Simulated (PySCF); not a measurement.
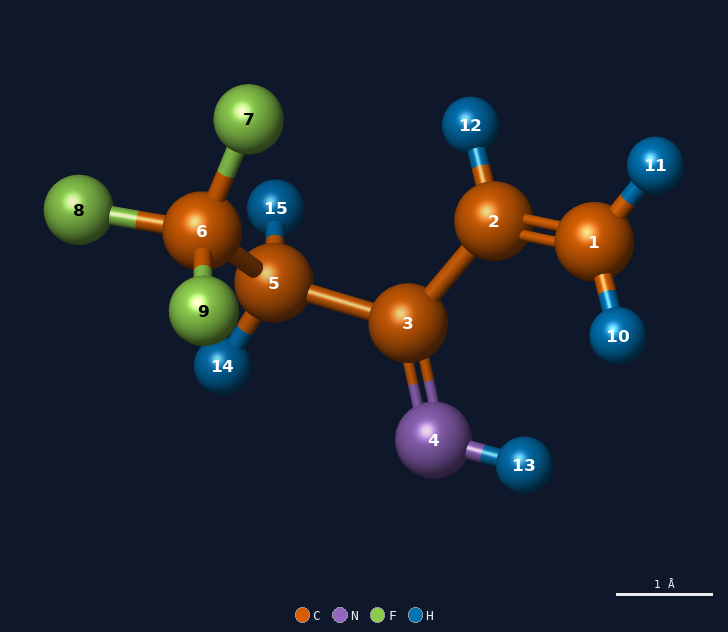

The view is orthographic, and the bar gives the scale. Geometry: an end point of a reaction path computed with GFN2-xTB.

Give an XYZ file in the frame of the picture: x to the right, y up, z towards the viewer, origin at the mean of the atomic positions.

```xyz
15
C5H6F3N
C    2.24   0.29   0.76
C    1.19   0.51  -0.02
C    0.29  -0.56  -0.48
N    0.56  -1.79  -0.61
C   -1.11  -0.14  -0.86
C   -1.87   0.40   0.34
F   -1.38   1.58   0.79
F   -3.16   0.63   0.05
F   -1.85  -0.43   1.39
H    2.49  -0.69   1.12
H    2.88   1.09   1.08
H    0.95   1.51  -0.34
H    1.51  -2.05  -0.36
H   -1.65  -1.01  -1.23
H   -1.10   0.65  -1.62
```

The PBE0/pcSseg-1 NMR shielding run behind this (15 atoms in its input) needed 53 s (wall time) on one thread of Arm Neoverse V1, with a peak memory of 0.82 GiB. The host was shared with other jobs, which can slow a run.
